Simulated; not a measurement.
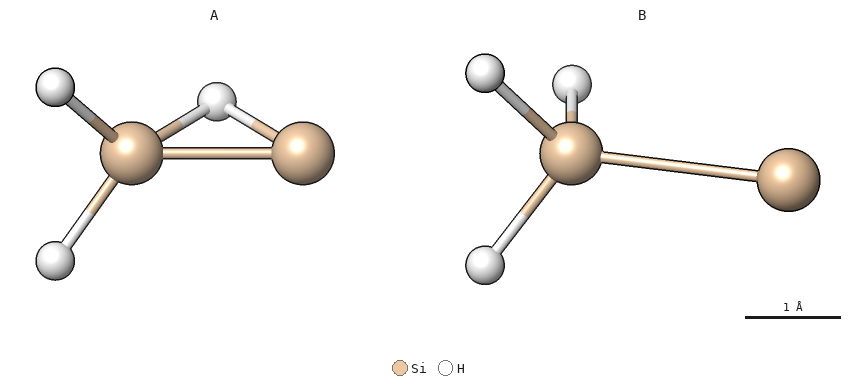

Two geometries of Si₂H₃ (charge −1), drawn at one scale. One is the start of a relaxation, the other its converged end. Style: ball-and-stick. Shown at a tilt.

These are results of RHF/def2-TZVP, not measurements. Settings: no spin polarisation; force threshold 0.02 eV/Å; at most 50 steps.

Which one is relaxed?

Structure B is the relaxed one. The run was meant to prepare an end point of a later path (hydrogen shift) calculation, from a guessed geometry; whether the relaxed structure still is that end point isn't judged here. The energy falls by 398.6 kJ/mol in 10 accepted moves (12 points after the start). Largest force component: 14 eV/Å at the start, 0.00085 eV/Å at the end. The line search rejected the trial steps at points 8, 11 of the run, counted from 0. The largest move after the best rigid fit is that of an H atom, 0.85 Å. Largest moves by element: H 0.85 Å, Si 0.84 Å. Among the contacts that change: H–Si 1.447 → 3.090 Å, Si–Si 1.802 → 2.360 Å, H–Si 1.393 → 1.508 Å, H–Si 1.440 → 1.505 Å. Bonds break: H–Si (1.45 → 3.09 Å). Among the angles between lasting bonds that change: Si–Si–H 51.6° → 104.0°, H–Si–H 127.9° → 103.4°, Si–Si–H 125.3° → 121.8°. The run took 10 s on 1 thread of Intel(R) Xeon(R) Platinum 8488C (Sapphire Rapids), on a shared host, peak memory 0.19 GiB.

Limits of the set-up: the basis has no diffuse functions, which an anion needs.
